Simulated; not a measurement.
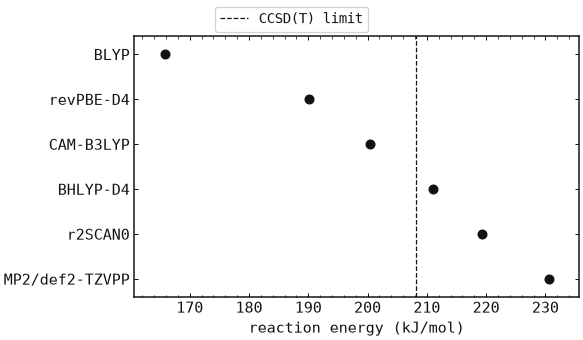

Electronic reaction energy of GeSiH₅O₂F (O[SiH](F)[O][GeH3]) → SiH₃O₂F (O[SiH](O)F) + GeH₂ ([GeH2]) [singlet] (SMILES in brackets) at several levels (functionals in def2-TZVPP unless a basis is named), isolated molecules at PBE0-D4 triple-zeta geometries, minima by their frequencies, no zero-point or thermal terms. The line is frozen-core CCSD(T) at the basis limit (MP2 extrapolated from triple and quadruple zeta, plus CCSD(T) less MP2 in a smaller set). No dispersion term is added to BLYP, CAM-B3LYP and r2SCAN0. The distance of MP2/def2-TZVPP to the limit includes basis error. The limit lies 6.8 kJ/mol from CCSD(T)/def2-TZVPP, so the line itself is uncertain by a part of that.

Question: What range do the values span, the line included?

Answer: From 165.8 kJ/mol (BLYP) to 230.5 kJ/mol (MP2/def2-TZVPP).

Question: What do zero-point energy and temperature add?

Answer: Zero-point change −8.9 kJ/mol; at 298.15 K and 1 bar the CCSD(T) limit plus thermal terms gives an enthalpy of reaction of 202.8 and a free energy of 160.8 kJ/mol (harmonic PBE0-D4 modes, ideal gas).

Caveats: no scalar relativity up to krypton; outer-core shells are correlated without core-valence functions, which makes the correlated values less sure; one conformer of each flexible molecule.
